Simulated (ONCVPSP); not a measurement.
# Pr: pseudopotential generation

System: praseodymium (Pr, Z = 59), core [Kr] 4d10, reference valence 4f3 5s2 5p6 6s1.5 6p0.5, valence charge 13.
Method: ONCV potential, PBEsol, scalar-relativistic, made with ONCVPSP 4.0.1.

**Summary**

- outcome: generated, with a ghost state
- cutoffs needed: 62 Ha and 71 Ha (the cutoffs at which the residual kinetic energy of the hardest occupied pseudo-wave falls to 1 and 0.1 mHa per electron)
- ghost test: GHOST(-) flagged for s at -190.9 eV, p at -37.1 eV; GHOST(+) flagged for d at 134.5 eV
- configuration tests: 1 of 4 tests not solved
- largest excitation error among the tests solved: +6.4 meV (all-electron minus pseudo) for 4f3 5s2 5p6 6s1 6p0
- range over which the phases arctan(r R′/R) at the test radius agree within 0.05 rad (a looser test near the poles than one of phase shifts): s: over the whole range computed; d: up to about 4.9 Ha; f: between about -0.5 and 0.9 Ha; p: not judged, the stored energies step over a narrow level
- hardware: 1 CPU thread, shared host
- wall time: 4.8 s

**Remarks**

The potential has a bound ghost state, so it can't be used as it stands. Warnings of the program, in the generation or the tests: wellstate: moderately localized bound state found for n= 5 l= 2; psatom: WARNING lschvkbb convergence error n,l,iter= 4 3 3.

**The input**
```
# ATOM AND REFERENCE CONFIGURATION
# atsym  z   nc   nv     iexc    psfile
  Pr 59.00    9    5  -116133      upf
#
#   n    l    f
    1    0    2.00
    2    0    2.00
    2    1    6.00
    3    0    2.00
    3    1    6.00
    3    2   10.00
    4    0    2.00
    4    1    6.00
    4    2   10.00
    4    3    3.00
    5    0    2.00
    5    1    6.00
    6    0    1.50
    6    1    0.50
#
# PSEUDOPOTENTIAL AND OPTIMIZATION
# lmax
    3
#
#   l,   rc,      ep,       ncon, nbas, qcut
    0    2.35    0.00    4    8    4.40
    1    3.05    0.00    4    7    5.70
    2    2.40    0.17    3    8    3.70
    3    1.45    0.00    4    9   12.40
#
# LOCAL POTENTIAL
# lloc, lpopt,  rc(5),   dvloc0
    3    5    1.45    0.00
#
# VANDERBILT-KLEINMAN-BYLANDER PROJECTORs
# l, nproj, debl
    0    3    1.60
    1    3    0.60
    2    2    3.40
    3    0    1.30
#
# MODEL CORE CHARGE
# icmod, fcfact, rcfact
    0    0.00    0.00
#
# LOG DERIVATIVE ANALYSIS
# epsh1, epsh2, depsh
   -3.00    5.00    0.02
#
# OUTPUT GRID
# rlmax, drl
    6.00    0.01
#
# TEST CONFIGURATIONS
# ncnf
    4
# nvcnf
#   n    l    f
    5
    4    3    3.00
    5    0    2.00
    5    1    6.00
    6    0    2.00
    6    1    0.00
#
    5
    4    3    3.00
    5    0    2.00
    5    1    6.00
    6    0    1.00
    6    1    0.00
#
    5
    4    3    3.00
    5    0    2.00
    5    1    6.00
    6    0    0.00
    6    1    0.00
#
    6
    4    3    2.00
    5    0    2.00
    5    1    6.00
    6    0    2.00
    6    1    0.00
    5    2    1.00
#
```

Run as:
```bash
oncvpsp.x < Pr.dat > Pr.out
```

**Output (extracts)**
```
ONCVPSP  (Optimized Norm-Conservinng Vanderbilt PSeudopotential)
scalar-relativistic version 4.0.1

#   n    l    f        energy (Ha)
    1    0    2.00    -1.5360986E+03
    2    0    2.00    -2.4714872E+02
    2    1    6.00    -2.2116943E+02
    3    0    2.00    -5.3328193E+01
    3    1    6.00    -4.5101212E+01
    3    2   10.00    -3.3546596E+01
    4    0    2.00    -1.0608990E+01
    4    1    6.00    -7.9210540E+00
    4    2   10.00    -4.0784327E+00
    4    3    3.00    -6.8436186E-02
    5    0    2.00    -1.4574040E+00
    5    1    6.00    -8.1139185E-01
    6    0    1.50    -1.4008835E-01
    6    1    0.50    -5.5839680E-02

Reference configufation results
  iterations    34
  all-electron total energy (Ha)   -9.23385279D+03

Begin loop to  construct optimized pseudo wave functions
and semi-local pseudopoentials for all angular momenta

   Wellstate for l =  0  n =  7
     eigenvalue =   1.4599
     asymptotic potential =   1.9599
     half-point radius =  3.8542

Calculating optimized projector #   1

 for l=   0

    Fraction of norm inside rc  0.940800
    Optimizing pswf for qcut=   4.40 a_B^-1,  ecut=   9.66 Ha
    Residual kinetic energy error=  6.26D-05 Ha

    Energy error per electron        Cutoff
         Ha          eV             Ha
         0.01000     0.27211        5.05
         0.00100     0.02721        7.46
         0.00010     0.00272        9.47
         0.00001     0.00027       28.70

Calculating optimized projector #   2

 for l=   0

    Fraction of norm inside rc  0.056579
    Optimizing pswf for qcut=   4.40 a_B^-1,  ecut=   9.66 Ha
    Residual kinetic energy error=  4.61D-05 Ha

    Energy error per electron        Cutoff
         Ha          eV             Ha
         0.01000     0.27211        2.08
         0.00100     0.02721        6.86
         0.00010     0.00272        9.04
         0.00001     0.00027       17.16

Calculating optimized projector #   3

 for l=   0

    Fraction of norm inside rc  0.206263
    Optimizing pswf for qcut=   4.40 a_B^-1,  ecut=   9.66 Ha
    Residual kinetic energy error=  8.42D-04 Ha

    Energy error per electron        Cutoff
         Ha          eV             Ha
         0.01000     0.27211        7.10
         0.00100     0.02721        9.50
         0.00010     0.00272       17.45
         0.00001     0.00027       36.57

   Wellstate for l =  1  n =  7
     eigenvalue =   0.5442
     asymptotic potential =   1.0442
     half-point radius =  6.6539

Calculating optimized projector #   1

 for l=   1

    Fraction of norm inside rc  0.963068
    Optimizing pswf for qcut=   5.70 a_B^-1,  ecut=  16.25 Ha
    Residual kinetic energy error=  9.75D-09 Ha

    Energy error per electron        Cutoff
         Ha          eV             Ha
         0.01000     0.27211        4.17
         0.00100     0.02721        5.48
         0.00010     0.00272        6.80
         0.00001     0.00027        8.93

Calculating optimized projector #   2

 for l=   1

    Fraction of norm inside rc  0.049070
    Optimizing pswf for qcut=   5.70 a_B^-1,  ecut=  16.25 Ha
    Residual kinetic energy error=  1.02D-09 Ha

    Energy error per electron        Cutoff
         Ha          eV             Ha
         0.01000     0.27211        2.61
         0.00100     0.02721        4.17
         0.00010     0.00272        5.36
         0.00001     0.00027        7.90

Calculating optimized projector #   3

 for l=   1

    Fraction of norm inside rc  0.195905
    Optimizing pswf for qcut=   5.70 a_B^-1,  ecut=  16.25 Ha
    Residual kinetic energy error=  4.75D-09 Ha

    Energy error per electron        Cutoff
         Ha          eV             Ha
         0.01000     0.27211        3.77
         0.00100     0.02721        5.13
         0.00010     0.00272        8.40
         0.00001     0.00027       11.47

WARNING wellstate: moderately localized bound state found for n= 5 l=  2
WARNING scattering state with energy  0.05000000
WARNING will be used for the first projector

   Wellstate for l =  2  n =  6
     eigenvalue =   0.0500
     asymptotic potential =   0.5500
     half-point radius = 21.3865

   Wellstate for l =  2  n =  8
     eigenvalue =   3.4500
     asymptotic potential =   3.9500
     half-point radius =  4.3751

Calculating optimized projector #   1

 for l=   2

    Fraction of norm inside rc  0.068532
    Optimizing pswf for qcut=   3.71 a_B^-1,  ecut=   6.88 Ha
    Residual kinetic energy error=  4.85D-05 Ha

    Energy error per electron        Cutoff
         Ha          eV             Ha
         0.01000     0.27211        3.07
         0.00100     0.02721        4.87
         0.00010     0.00272        6.54
         0.00001     0.00027       11.93

Calculating optimized projector #   2

 for l=   2

    Fraction of norm inside rc  0.153517
    Optimizing pswf for qcut=   3.71 a_B^-1,  ecut=   6.88 Ha
    Residual kinetic energy error=  1.90D-02 Ha

    Energy error per electron        Cutoff
         Ha          eV             Ha
         0.01000     0.27211        7.10
         0.00100     0.02721        8.90
         0.00010     0.00272       25.63
         0.00001     0.00027       54.15

Calculating optimized projector #   1

 for l=   3

    Fraction of norm inside rc  0.742929
    Optimizing pswf for qcut=  12.40 a_B^-1,  ecut=  76.91 Ha
    Residual kinetic energy error=  7.02D-05 Ha

    Energy error per electron        Cutoff
         Ha          eV             Ha
         0.01000     0.27211       53.14
         0.00100     0.02721       61.71
         0.00010     0.00272       70.70

Construct Vanderbilt / Kleinmman-Bylander projectors

B matrix Hermiticity error, ll=   0
   1   2    8.7277E-05
   1   3   -3.1745E-04
   2   3    6.3983E-05

  Orthonormal projector coefficients  2.2633E+01  3.2636E+00  8.1790E-01

B matrix Hermiticity error, ll=   1
   1   2    2.9348E-05
   1   3   -9.2592E-05
   2   3    1.2021E-05

  Orthonormal projector coefficients  1.5720E+01  9.5349E-01  3.1903E-01

B matrix Hermiticity error, ll=   2
   1   2   -6.3117E-05

  Orthonormal projector coefficients  1.1718E+01  8.1974E-01

Pseudoatom total energy  -47.445474

Diagnostic tests using Vanderbilt-Kleinman-Bylander pseudopotentials
  1 or more projectors used as specified by nproj input data

   l    rcore       rmatch      e in        delta e   norm test  slope test

   0   2.3631189   2.4348684  -1.4574040   0.0000006   1.0001094   1.0001057
   0   2.3631189   2.4348684  -0.1400884   0.0000011   1.0000229   1.0000190
   0   2.3631189   2.4348684   1.4599117   0.0000189   1.0001838   1.0001838

   1   3.0563195   3.1491160  -0.8113919   0.0000004   1.0000775   1.0000754
   1   3.0563195   3.1491160  -0.0558397   0.0000004   1.0000134   1.0000104
   1   3.0563195   3.1491160   0.5441603   0.0000050   1.0000925   1.0000925

   2   2.4059108   2.4789595   0.0500000  -0.0000387   1.0000257   1.0000257
   2   2.4059108   2.4789595   3.4500000  -0.0000051   1.0002529   1.0002529

   3   1.4556238   1.4998197  -0.0684362   0.0000067   0.9999866   0.9999563

 Testing for bound ghosts
   n   l    E NL Schr. Eq   E Basis Diag.   E Cutoff

       0                       -7.016903     62.81  WARNING - GHOST(-)
   1   0       -1.457403       -1.457104     62.81
   2   0       -0.140087       -0.112607     62.81

       1                       -1.362212     32.65  WARNING - GHOST(-)
   2   1       -0.811391       -0.808827     32.65
   3   1       -0.055839       -0.036807     32.65

   3   2       -0.091551       -0.083547     59.50

 Testing for highly-localized positive-energy ghosts
       l    <radius>/rc     E Basis Diag.   E Cutoff

       2        0.348659        4.941316     59.50  WARNING - GHOST(+)

Test configuration 0

   n   l     f        eae           eps        diff
   1   0  2.0000-1536.09856479
   2   0  2.0000 -247.14871916
   2   1  6.0000 -221.16942622
   3   0  2.0000  -53.32819320
   3   1  6.0000  -45.10121195
   3   2 10.0000  -33.54659635
   4   0  2.0000  -10.60899029
   4   1  6.0000   -7.92105403
   4   2 10.0000   -4.07843270
   4   3  3.0000   -0.06843619   -0.06842946    6.73D-06
   5   0  2.0000   -1.45740395   -1.45740335    6.05D-07
   5   1  6.0000   -0.81139185   -0.81139148    3.70D-07
   6   0  1.5000   -0.14008835   -0.14008723    1.12D-06
   6   1  0.5000   -0.05583968   -0.05583923    4.49D-07

    Total energies and differences
      AE_ref= -9.23385279D+03  AE_tst= -9.23385279D+03  dif=  0.00D+00
      PS_ref= -4.74454740D+01  PS_tst= -4.74454740D+01  dif= -5.76D-13
      PSP excitation error=  5.76D-13

Test configuration 1

   n   l     f        eae           eps        diff
   1   0  2.0000-1536.07721342
   2   0  2.0000 -247.12758515
   2   1  6.0000 -221.14826682
   3   0  2.0000  -53.30742077
   3   1  6.0000  -45.08043258
   3   2 10.0000  -33.52577714
   4   0  2.0000  -10.58800770
   4   1  6.0000   -7.90000817
   4   2 10.0000   -4.05727209
   4   3  3.0000   -0.04717095   -0.04692469    2.46D-04
   5   0  2.0000   -1.43506162   -1.43519575   -1.34D-04
   5   1  6.0000   -0.78927855   -0.78937988   -1.01D-04
   6   0  2.0000   -0.12789163   -0.12789545   -3.82D-06

    Total energies and differences
      AE_ref= -9.23385279D+03  AE_tst= -9.23389474D+03  dif= -4.20D-02
      PS_ref= -4.74454740D+01  PS_tst= -4.74872211D+01  dif= -4.17D-02
      PSP excitation error= -2.05D-04

Test configuration 2

   n   l     f        eae           eps        diff
   1   0  2.0000-1536.29135909
   2   0  2.0000 -247.34064582
   2   1  6.0000 -221.36148180
   3   0  2.0000  -53.51898586
   3   1  6.0000  -45.29203027
   3   2 10.0000  -33.73751595
   4   0  2.0000  -10.80010427
   4   1  6.0000   -8.11231875
   4   2 10.0000   -4.26995663
   4   3  3.0000   -0.26008210   -0.26048929   -4.07D-04
   5   0  2.0000   -1.65102412   -1.65086442    1.60D-04
   5   1  6.0000   -1.00477846   -1.00471708    6.14D-05
   6   0  1.0000   -0.29703740   -0.29702217    1.52D-05

    Total energies and differences
      AE_ref= -9.23385279D+03  AE_tst= -9.23368321D+03  dif=  1.70D-01
      PS_ref= -4.74454740D+01  PS_tst= -4.72761347D+01  dif=  1.69D-01
      PSP excitation error=  2.36D-04

Test configuration 3

   n   l     f        eae           eps        diff
   1   0  2.0000-1536.54413516
   2   0  2.0000 -247.59180379
   2   1  6.0000 -221.61281985
   3   0  2.0000  -53.76820930
   3   1  6.0000  -45.54129135
   3   2 10.0000  -33.98695917
   4   0  2.0000  -11.04978049
   4   1  6.0000   -8.36221858
   4   2 10.0000   -4.52022790
   4   3  3.0000   -0.50951712   -0.51094260   -1.43D-03
   5   0  2.0000   -1.90365040   -1.90321324    4.37D-04
   5   1  6.0000   -1.25515868   -1.25487116    2.88D-04

    Total energies and differences
      AE_ref= -9.23385279D+03  AE_tst= -9.23329613D+03  dif=  5.57D-01
      PS_ref= -4.74454740D+01  PS_tst= -4.68890076D+01  dif=  5.56D-01
      PSP excitation error=  1.89D-04

Test configuration 4

psatom: WARNING lschvkbb convergence error n,l,iter=   4   3   3
ea(ii),et,emin,emax -6.842946E-02 -7.527240E-02 -7.527240E-02 -7.527240E-02
run_config: WARNING for fully non-local PS atom, stg. 1
 WARNING no output for configuration 5
```

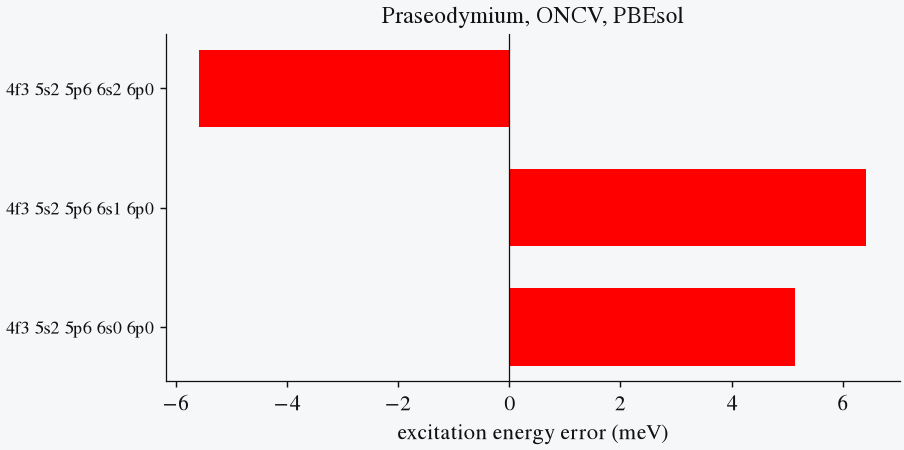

*Errors, all-electron minus pseudo, of the energies of valence configurations relative to the unpolarised reference 4f3 5s2 5p6 6s1.5 6p0.5. Not all tests gave a result: 1 of 4 tests not solved.*

- Worst configuration: 4f3 5s2 5p6 6s1 6p0 (charge +1): the error is +6.4 meV on an all-electron energy of +4.61 eV relative to the reference, or 0.14 %.
- Configurations within 10 meV and within 50 meV: 3 and 3 of 3. The potential isn't sound: its ghost test gives GHOST(-) flagged for s at -190.9 eV, p at -37.1 eV; GHOST(+) flagged for d at 134.5 eV.

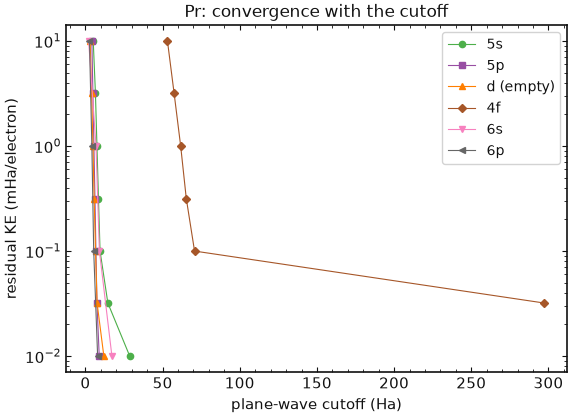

*Residual kinetic energy of the pseudo-waves (the first of each channel, and further valence shells) beyond the plane-wave cutoff, as the generator prints it.*

- Cutoffs for the occupied states: 62 Ha for 1 mHa and 71 Ha for 0.1 mHa per electron. The first is set by 4f.
- Cutoffs for 1 mHa per electron: 4f: 62 Ha; 5s: 7.5 Ha; 6s: 6.9 Ha; 5p: 5.5 Ha; d (empty): 4.9 Ha; 6p: 4.2 Ha.
- Hardest wave at 1 mHa per electron: 4f, with rc = 1.45 bohr and qcut = 12.4 1/bohr. The optimisation minimises, but can't always remove, the kinetic energy above qcut²/2 = 76.9 Ha, and a larger rc would as a rule soften the wave at some cost in transferability.

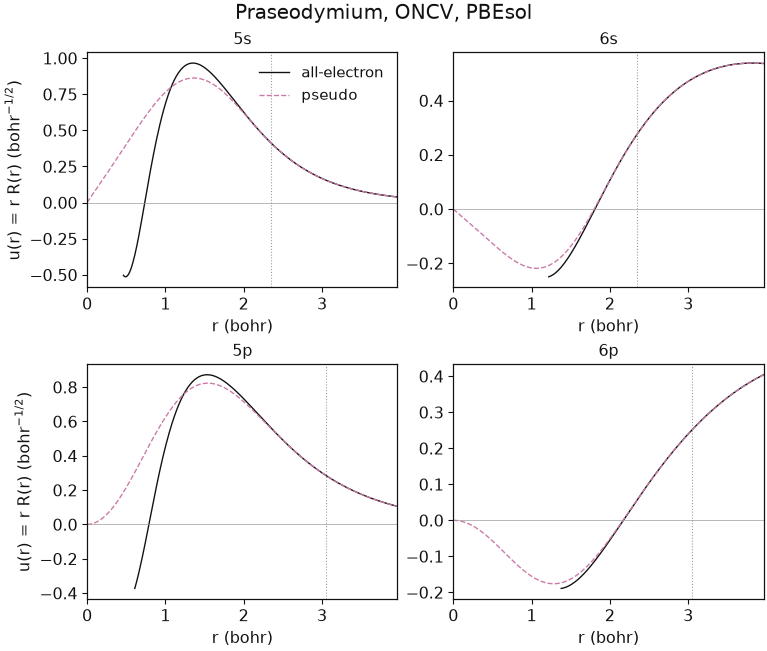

*All-electron valence functions (solid) with their pseudo partners (dashed). Dotted lines mark the matching radii. The innermost oscillations of some all-electron curves aren't drawn.*

Pseudo-waves: 5s has no node; 6s has a node at about 1.8 bohr; 5p has no node; 6p has a node at about 2.2 bohr. A node in 6s and 6p is expected, since a lower shell of the same l is also in the valence and the two must stay orthogonal.

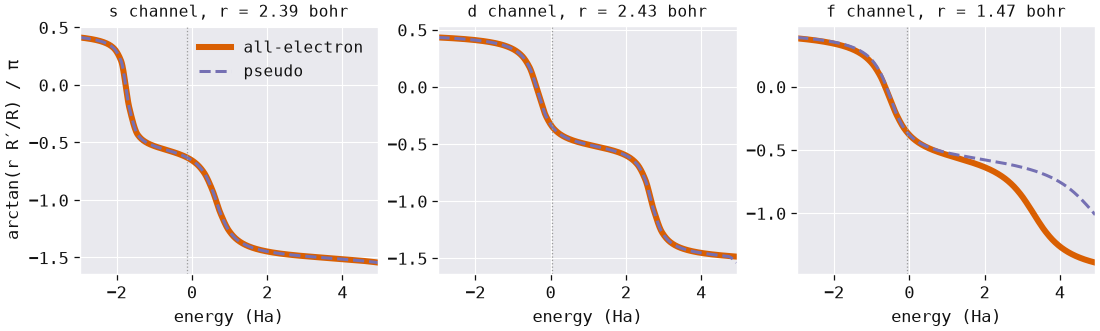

*Unwrapped phase arctan(r R′/R) in units of π against energy, all-electron (solid) and pseudo (dashed); the pseudo phase is matched to the all-electron one at the reference energy. Here R(r) is the radial function. The dotted line marks the reference energy of the channel. Not drawn: p: not judged, the stored energies step over a narrow level.*

- Poles, where the radial function vanishes at the test radius: s: all-electron at -1.2 and 3.4 Ha, pseudo at -1.2 and 3.4 Ha; d: all-electron at 0.9 Ha, pseudo at 0.9 and 4.9 Ha; f: all-electron at 0.6 Ha, pseudo at 0.7 Ha.
- Range over which the phases agree within 0.05 rad: s: over the whole range drawn; d: up to about 4.9 Ha; f: between about -0.5 and 0.9 Ha.
